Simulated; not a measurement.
# Structure: 1T-MgI₂ 5 layers

1T-MgI₂ 5 layers; a = 4.125 Å in the plane. Cell and atoms were relaxed with PBE with D3(BJ) dispersion.

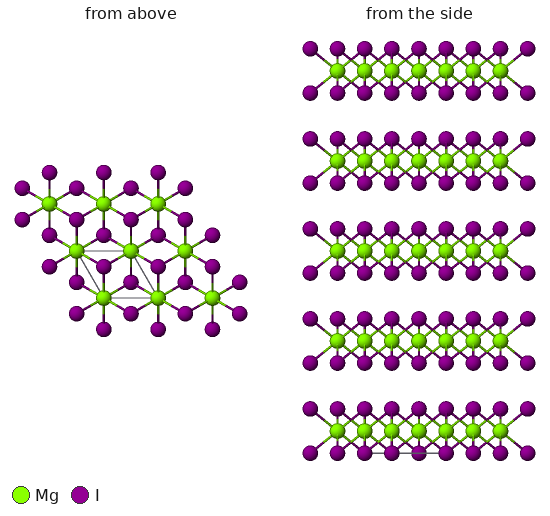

Five layers lie on one another. The gap between them, from the highest nuclei of one to the lowest of the next, measures 3.48 Å, and no bonds cross it. The closest atoms on its two sides are 4.22 Å apart. Each Mg has six I neighbours, 2.91–2.92 Å away, at the corners of a regular octahedron. Seen from above, the upper and lower neighbours of Mg show at different places, turned by about 60°, which tells the octahedron from a prism.

The run (cell relaxation, PBE-D3(BJ), MgI2, 15 atoms, k-mesh 12×12×1, cutoff 420 eV) took 19 min on 4 threads of Arm Neoverse V1, shared host.
